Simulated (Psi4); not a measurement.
**Geometry relaxation of AlO (part 1 of 2)**

AlO (oxoaluminum), multiplicity 2, computed with B3LYP/6-311G**, UKS (Psi4 1.11).

The geometry comes from this level: PBE0-D4/def2-TZVP.

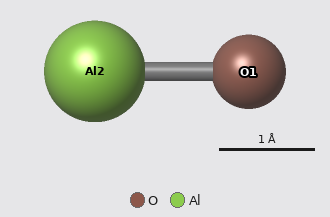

**Figure 1.** The structure as given in the input (ball-and-stick view, seen on its broad side; atoms are numbered from 1 in the order of the input). Sticks mark near contacts. Bond lengths as drawn: Al–O 1.62 Å.

The input (job.py):
```python
import psi4

psi4.set_memory(1600000000)
psi4.set_num_threads(1)
psi4.set_output_file('psi4.out', False)

molecule = psi4.geometry("""
0 2
O      0.000000     0.000000    -0.024920
Al     0.000000     0.000000     1.594970
units angstrom
symmetry c1
""")

psi4.set_options({
    'reference': 'uks',
    'geom_maxiter': 60,
})

result, w = psi4.optimize('b3lyp/6-311G**', molecule=molecule, return_wfn=True)
print(f'total energy {result:.8f} hartree = {result * 27.211386:.5f} eV')
print(molecule.to_string(dtype='xyz', units='Angstrom'))
```

Hardware: 1 thread of Intel Xeon @ 2.50GHz (Skylake/Cascade Lake), 12 GiB of memory available, shared host.

Launched with:
```bash
python job.py
```

Log:
```
Psi4 1.11 release

gradient() will perform analytic gradient computation.

   => Loading Basis Set <=

    Name: 6-311G**
    Role: ORBITAL
    Keyword: BASIS

         ---------------------------------------------------------
                                   SCF
                              UKS Reference
                        1 Threads,   1525 MiB Core
         ---------------------------------------------------------

  ==> Geometry <==

    Molecular point group: c1
    Full point group: C_inf_v

    Geometry (in Angstrom), charge = 0, multiplicity = 2:

       Center              X                  Y                   Z               Mass
    ------------   -----------------  -----------------  -----------------  -----------------
         O            0.000000000000     0.000000000000    -1.017001665941    15.994914619570
         AL           0.000000000000     0.000000000000     0.602888334059    26.981538530000

  Running in c1 symmetry.

  Rotational constants: A = ************  B =      0.63975  C =      0.63975 [cm^-1]
  Rotational constants: A = ************  B =  19179.09385  C =  19179.09385 [MHz]
  Nuclear repulsion =   33.974177203192809

  Charge       = 0
  Multiplicity = 2
  Electrons    = 21
  Nalpha       = 11
  Nbeta        = 10

  ==> Algorithm <==

  SCF Algorithm Type is DF.
  DIIS enabled.
  MOM disabled.
  Fractional occupation disabled.
  Guess Type is SAD.
  Energy threshold   = 1.00e-08
  Density threshold  = 1.00e-08
  Integral threshold = 1.00e-12

  ==> Primary Basis <==

  Basis Set: 6-311G**
    Blend: 6-311G**
    Number of shells: 20
    Number of basis functions: 44
    Number of Cartesian functions: 46
    Spherical Harmonics?: true
    Max angular momentum: 2

  ==> DFT Potential <==

   => LibXC <=

    Version 7.1.2

   => Composite Functional: B3LYP <=

    B3LYP Hyb-GGA Exchange-Correlation Functional

    Deriv               =              1
    GGA                 =           TRUE
    Meta                =          FALSE

    Exchange Hybrid     =           TRUE
    MP2 Hybrid          =          FALSE

   => Exchange Functionals <=

    0.0800   Slater exchange
    0.7200         Becke 88

   => Exact (HF) Exchange <=

    0.2000               HF

   => Correlation Functionals <=

    0.1900   Vosko, Wilk & Nusair (VWN5_RPA)
    0.8100   Lee, Yang & Parr

   => LibXC Density Thresholds  <==

    XC_HYB_GGA_XC_B3LYP:  1.00E-15

   => Molecular Quadrature <=

    Radial Scheme          =       TREUTLER
    Pruning Scheme         =           NONE
    Nuclear Scheme         =       TREUTLER

    Blocking Scheme        =         OCTREE
    BS radius alpha        =              1
    Pruning alpha          =              1
    Radial Points          =             75
    Spherical Points       =            302
    Total Points           =          43814
    Total Blocks           =            407
    Max Points             =            255
    Max Functions          =             44
    Weights Tolerance      =       1.00E-15

   => Loading Basis Set <=

    Name: (6-311G** AUX)
    Role: JKFIT
    Keyword: DF_BASIS_SCF

  ==> Integral Setup <==

  DFHelper Memory: AOs need 0.004 GiB; user supplied 1.071 GiB.
  SCF_SUBTYPE=INCORE selected. In-core MEM_DF algorithm will be used.
  Using in-core AOs.

  ==> MemDFJK: Density-Fitted J/K Matrices <==

    J tasked:                   Yes
    K tasked:                   Yes
    wK tasked:                   No
    Memory [MiB]:              1097
    Algorithm:                 Core
    Schwarz Cutoff:           1E-12
    Mask sparsity (%):       0.2066
    Fitting Condition:        1E-10

   => Auxiliary Basis Set <=

  Basis Set: (6-311G** AUX)
    Blend: CC-PVTZ-JKFIT
    Number of shells: 62
    Number of basis functions: 200
    Number of Cartesian functions: 241
    Spherical Harmonics?: true
    Max angular momentum: 4

  Cached 100.0% of DFT collocation blocks in 0.046 [GiB].

  Minimum eigenvalue in the overlap matrix is 2.2596137808E-02.
  Reciprocal condition number of the overlap matrix is 6.3574633594E-03.
    Using symmetric orthogonalization.

  ==> Pre-Iterations <==

  SCF Guess: Superposition of Atomic Densities via on-the-fly atomic UHF (no occupation information).

   -------------------------
    Irrep   Nso     Nmo
   -------------------------
     A         44      44
   -------------------------
    Total      44      44
   -------------------------

  ==> Iterations <==

                           Total Energy        Delta E     RMS |[F,P]|

   @DF-UKS iter SAD:  -317.03574598227283   -3.17036e+02   0.00000e+00
   @DF-UKS iter   1:  -317.18362974424230   -1.47884e-01   2.34702e-02 DIIS/ADIIS
   @DF-UKS iter   2:  -310.43684830036096    6.74678e+00   5.32199e-02 DIIS/ADIIS
   @DF-UKS iter   3:  -317.62720749368623   -7.19036e+00   5.85512e-03 DIIS/ADIIS
   @DF-UKS iter   4:  -317.61939209920223    7.81539e-03   5.81483e-03 DIIS/ADIIS
   @DF-UKS iter   5:  -317.63650529265607   -1.71132e-02   4.09219e-03 DIIS/ADIIS
   @DF-UKS iter   6:  -317.65267251101949   -1.61672e-02   3.98047e-04 DIIS/ADIIS
   @DF-UKS iter   7:  -317.65282534232915   -1.52831e-04   1.30507e-04 DIIS/ADIIS
   @DF-UKS iter   8:  -317.65285137686374   -2.60345e-05   3.09433e-05 DIIS
   @DF-UKS iter   9:  -317.65285775031384   -6.37345e-06   3.85250e-05 DIIS
   @DF-UKS iter  10:  -317.65285922144602   -1.47113e-06   8.16438e-06 DIIS
   @DF-UKS iter  11:  -317.65285929152861   -7.00826e-08   1.53431e-06 DIIS
   @DF-UKS iter  12:  -317.65285929388745   -2.35883e-09   2.16773e-07 DIIS
   @DF-UKS iter  13:  -317.65285929395344   -6.59952e-11   2.58402e-08 DIIS
   @DF-UKS iter  14:  -317.65285929395577   -2.33058e-12   2.81319e-09 DIIS
  Energy and wave function converged.

  ==> Post-Iterations <==

   Electrons on quadrature grid:
      Nalpha   =   11.0000009586 ; deviation = 9.586e-07
      Nbeta    =   10.0000006805 ; deviation = 6.805e-07
      Ntotal   =   21.0000016391 ; deviation = 1.639e-06

   @Spin Contamination Metric:   7.538580676E-03
   @S^2 Expected:                7.500000000E-01
   @S^2 Observed:                7.575385807E-01
   @S   Expected:                5.000000000E-01
   @S   Observed:                5.000000000E-01

    Orbital Energies [Eh]
    ---------------------

    Alpha Occupied:

       1A    -56.039323     2A    -19.086463     3A     -4.149826
       4A     -2.702393     5A     -2.702393     6A     -2.702372
       7A     -0.893514     8A     -0.379332     9A     -0.289636
      10A     -0.289636    11A     -0.273333

    Alpha Virtual:

      12A     -0.050471    13A     -0.050471    14A      0.022862
      15A      0.102748    16A      0.102748    17A      0.114027
      18A      0.217069    19A      0.453475    20A      0.453475
      21A      0.519812    22A      0.519812    23A      0.627967
      24A      0.646970    25A      0.646970    26A      0.780103
      27A      0.885523    28A      0.885523    29A      0.958239
      30A      1.326646    31A      2.868354    32A      2.868384
      33A      2.939753    34A      2.939753    35A      3.314525
      36A      4.092330    37A      4.818324    38A      4.818324
      39A      4.899739    40A      7.865605    41A      7.865605
      42A      8.116893    43A     49.781784    44A    120.018331

    Beta Occupied:

       1A    -56.037077     2A    -19.074247     3A     -4.147009
       4A     -2.700848     5A     -2.700848     6A     -2.695760
       7A     -0.858752     8A     -0.317588     9A     -0.278114
      10A     -0.278114

    Beta Virtual:

      11A     -0.168412    12A     -0.034976    13A     -0.034976
      14A      0.029861    15A      0.108926    16A      0.108926
      17A      0.131160    18A      0.233810    19A      0.464360
      20A      0.464360    21A      0.537851    22A      0.537851
      23A      0.651075    24A      0.653831    25A      0.653831
      26A      0.797496    27A      0.893990    28A      0.893990
      29A      0.995898    30A      1.343547    31A      2.876498
      32A      2.876529    33A      2.977812    34A      2.977812
      35A      3.357432    36A      4.099807    37A      4.829950
      38A      4.829950    39A      4.951604    40A      7.867826
      41A      7.867826    42A      8.124012    43A     49.793935
      44A    120.020736

    Final Occupation by Irrep:
              A
    DOCC [    10 ]
    SOCC [     1 ]
    NA   [    11 ]
    NB   [    10 ]

  @DF-UKS Final Energy:  -317.65285929395577

   => Energetics <=

    Nuclear Repulsion Energy =             33.9741772031928093
    One-Electron Energy =                -508.9401400544672924
    Two-Electron Energy =                 179.2954538398274167
    DFT Exchange-Correlation Energy =     -21.9823502825086763
    Empirical Dispersion Energy =           0.0000000000000000
    VV10 Nonlocal Energy =                  0.0000000000000000
    Total Energy =                       -317.6528592939557143

  UHF NO Occupations:
  HONO-2 :    9  A 1.9998305
  HONO-1 :   10  A 1.9966572
  HONO-0 :   11  A 1.0000000
  LUNO+0 :   12  A 0.0033428
  LUNO+1 :   13  A 0.0001695
  LUNO+2 :   14  A 0.0001695
  LUNO+3 :   15  A 0.0000915

Computation Completed

Properties will be evaluated at   0.000000,   0.000000,   0.000000 [a0]

Properties computed using the SCF density matrix

 Multipole Moments:

 ------------------------------------------------------------------------------------
     Multipole            Electronic (a.u.)      Nuclear  (a.u.)        Total (a.u.)
 ------------------------------------------------------------------------------------

 L = 1.  Multiply by 2.5417464519 to convert [e a0] to [Debye]
 Dipole X            :          0.0000000            0.0000000            0.0000000
 Dipole Y            :          0.0000000            0.0000000            0.0000000
 Dipole Z            :          2.0524500           -0.5640171            1.4884329
 Magnitude           :                                                    1.4884329

 ------------------------------------------------------------------------------------

	total time  =          2 seconds =       0.03 minutes

         ------------------------------------------------------------
                                   SCF GRAD
         ------------------------------------------------------------

  ==> Geometry <==

    Molecular point group: c1
    Full point group: C_inf_v

    Geometry (in Angstrom), charge = 0, multiplicity = 2:

       Center              X                  Y                   Z               Mass
    ------------   -----------------  -----------------  -----------------  -----------------
         O            0.000000000000     0.000000000000    -1.017001665941    15.994914619570
         AL           0.000000000000     0.000000000000     0.602888334059    26.981538530000

  Nuclear repulsion =   33.974177203192809

  ==> Basis Set <==

  Basis Set: 6-311G**
    Blend: 6-311G**
    Number of shells: 20
    Number of basis functions: 44
    Number of Cartesian functions: 46
    Spherical Harmonics?: true
    Max angular momentum: 2

  ==> DFJKGrad: Density-Fitted SCF Gradients <==

    Gradient:                    1
    J tasked:                  Yes
    K tasked:                  Yes
    wK tasked:                  No
    Integrals threads:           1
    Memory [MiB]:             1144
    Schwarz Cutoff:          1E-12
    Fitting Condition:       1E-10

   => Auxiliary Basis Set <=

  Basis Set: (6-311G** AUX)
    Blend: CC-PVTZ-JKFIT
    Number of shells: 62
    Number of basis functions: 200
    Number of Cartesian functions: 241
    Spherical Harmonics?: true
    Max angular momentum: 4

   => Molecular Quadrature <=

    Radial Scheme          =       TREUTLER
    Pruning Scheme         =           NONE
    Nuclear Scheme         =       TREUTLER

    Blocking Scheme        =         OCTREE
    BS radius alpha        =              1
    Pruning alpha          =              1
    Radial Points          =             75
    Spherical Points       =            302
    Total Points           =          43814
    Total Blocks           =            407
    Max Points             =            255
    Max Functions          =             44
    Weights Tolerance      =       1.00E-15

  -Total Gradient:
     Atom            X                  Y                   Z
    ------   -----------------  -----------------  -----------------
       1        0.000000000000    -0.000000000000     0.014129584883
       2       -0.000000000000    -0.000000000000    -0.014115739588

	total time  =          1 seconds =       0.02 minutes

    			-----------------------------------------

    			 OPTKING 3.0: for geometry optimizations

    			        with contributions from

    			-----------------------------------------

	                            ===> Fragment 1 <==

	 Z (Atomic Numbers)          Masses                          Geom
	       8.000000            15.994915          0.00000000  0.00000000 -1.92185462
	      13.000000            26.981539          0.00000000  0.00000000  1.13929384

	 - Coordinate -           - BOHR/RAD -       - ANG/DEG -
	 R(1,2)           =         3.061148           1.619890

	        --- Internal Coordinate Step in ANG or DEG, aJ/ANG or AJ/DEG ---
	-------------------------------------------------------------------------------
	           Coordinate      Previous         Force          Change          New
	           ----------      --------        ------          ------        ------
	               R(1,2)       1.61989        0.11635        0.01570       1.63559
	-------------------------------------------------------------------------------

	                                 ==> Convergence Check <==

	Measures of convergence in internal coordinates in au.

	Criteria marked as inactive (o), active & met (*), and active & unmet ( ).

	----------------------------------------------------------------------------------------------~
	   Step    Total Energy     Delta E     Max Force     RMS Force      Max Disp      RMS Disp   ~
	----------------------------------------------------------------------------------------------~
	  Convergence Criteria     1.00e-06 *    3.00e-04 *             o    1.20e-03 *             o~
	----------------------------------------------------------------------------------------------~
	     1    -317.65285929   -3.18e+02      1.41e-02      1.41e-02 o    2.97e-02      2.97e-02 o  ~
	----------------------------------------------------------------------------------------------

Next Geometry in Ang
	Fragment 1 (Ang)

	    O   0.0000000000   0.0000000000  -1.0248521719
	   Al   0.0000000000   0.0000000000   0.6107388401

    Structure for next step:
    Molecular point group: c1
    Full point group: C_inf_v

    Geometry (in Angstrom), charge = 0, multiplicity = 2:

    O            0.000000000000     0.000000000000    -1.026859097838
    AL           0.000000000000     0.000000000000     0.608731914156

gradient() will perform analytic gradient computation.

  ==> Geometry <==

    Molecular point group: c1
    Full point group: C_inf_v

    Geometry (in Angstrom), charge = 0, multiplicity = 2:

       Center              X                  Y                   Z               Mass
    ------------   -----------------  -----------------  -----------------  -----------------
         O            0.000000000000     0.000000000000    -1.026859097838    15.994914619570
         AL           0.000000000000     0.000000000000     0.608731914156    26.981538530000

  Running in c1 symmetry.

  Rotational constants: A = ************  B =      0.62752  C =      0.62752 [cm^-1]
  Rotational constants: A = ************  B =  18812.63817  C =  18812.63817 [MHz]
  Nuclear repulsion =   33.648038847175719

  Charge       = 0
  Multiplicity = 2
  Electrons    = 21
  Nalpha       = 11
  Nbeta        = 10

  ==> Algorithm <==

  SCF Algorithm Type is DF.
  DIIS enabled.
  MOM disabled.
  Fractional occupation disabled.
  Guess Type is READ.
  Energy threshold   = 1.00e-08
  Density threshold  = 1.00e-08
  Integral threshold = 1.00e-12

   => Molecular Quadrature <=

    Radial Scheme          =       TREUTLER
    Pruning Scheme         =           NONE
    Nuclear Scheme         =       TREUTLER

    Blocking Scheme        =         OCTREE
    BS radius alpha        =              1
    Pruning alpha          =              1
    Radial Points          =             75
    Spherical Points       =            302
    Total Points           =          43814
    Total Blocks           =            407
    Max Points             =            254
    Max Functions          =             44
    Weights Tolerance      =       1.00E-15

   => Loading Basis Set <=

    Name: 6-311G**
    Role: ORBITAL
    Keyword: BASIS

  Reading orbitals from file scr/output.180.npy, no projection.

  ==> MemDFJK: Density-Fitted J/K Matrices <==

    J tasked:                   Yes
    K tasked:                   Yes
    wK tasked:                   No
    Memory [MiB]:              1097
    Algorithm:                 Core
    Schwarz Cutoff:           1E-12
    Mask sparsity (%):       0.4132
    Fitting Condition:        1E-10

   => Auxiliary Basis Set <=

  Basis Set: (6-311G** AUX)
    Blend: CC-PVTZ-JKFIT
    Number of shells: 62
    Number of basis functions: 200
    Number of Cartesian functions: 241
    Spherical Harmonics?: true
    Max angular momentum: 4

  Cached 100.0% of DFT collocation blocks in 0.046 [GiB].

  Minimum eigenvalue in the overlap matrix is 2.3669906573E-02.
  Reciprocal condition number of the overlap matrix is 6.6813118076E-03.
    Using symmetric orthogonalization.
```

Timing: the Psi4 run behind this (2 atoms in its input) took 11 s of wall time on one thread of Intel Xeon Platinum 8259CL (Skylake/Cascade Lake). The machine was shared, so the time is rough.
